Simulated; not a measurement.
```xyz
12

C    -0.3357   -1.3564    1.2784
O     0.5966   -0.7231    0.4318
Si    0.2275    0.5331   -0.5316
O     1.6551    0.8495   -1.2570
O    -0.9743    0.1993   -1.5847
O    -0.3803    1.8090    0.2852
H     0.1762   -2.1651    1.8020
H    -1.1708   -1.7795    0.7102
H    -0.7417   -0.6601    2.0196
H     1.6587    1.5720   -1.8861
H    -0.8200   -0.5274   -2.1891
H     0.1858    2.1933    0.9554
```

Geometry: PBE0-D4/def2-TZVP.

Level of theory: RKS PBE0-D4/def2-TZVPP.

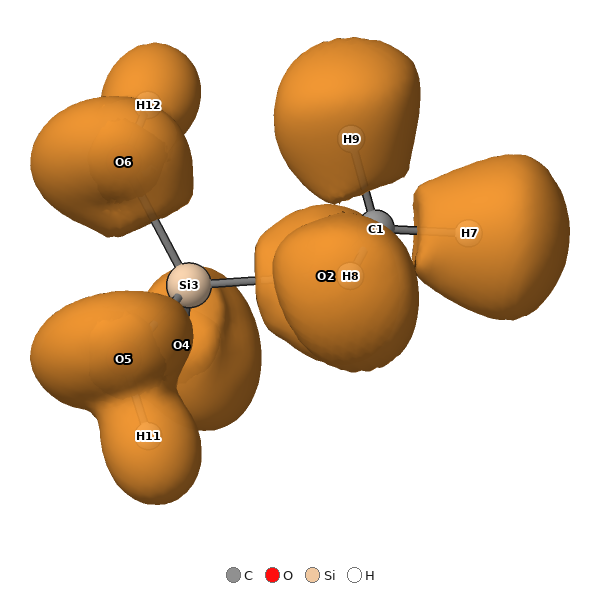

CH6O4Si (SMILES CO[Si](O)(O)O). Isosurface of the ELF at 0.75 (orange), seen at an oblique angle. Only the valence region is drawn (cores and ρ < 0.01 e/Å³ removed).

Where are the electrons localised?

Answer. At this value the surface marks out three regions around hydrogen nuclei, one region on O in which the atom's valence shell and bonds are merged and three joined regions spread over several atoms (H, O), in which their bonds and any lone pairs are merged. Along the contacts the grid gives the following. C–O (1.41 Å): the ELF peaks at about 0.85 between the atoms (a shared but strongly polarised pair). Si–O (1.63 Å): the ELF peaks at about 0.85 between the atoms; a short, strongly polar bond.

The PBE0-D4/def2-TZVPP single point behind this (12 atoms in its input) needed 3.4 s of wall time on 4 threads of Arm Neoverse V2. Command: `dft run in.yaml --threads 4 --pin off --events-out ev --progress --plain --max-ram 10444MiB`. The host was shared, so the time is rough. The program was a development build.
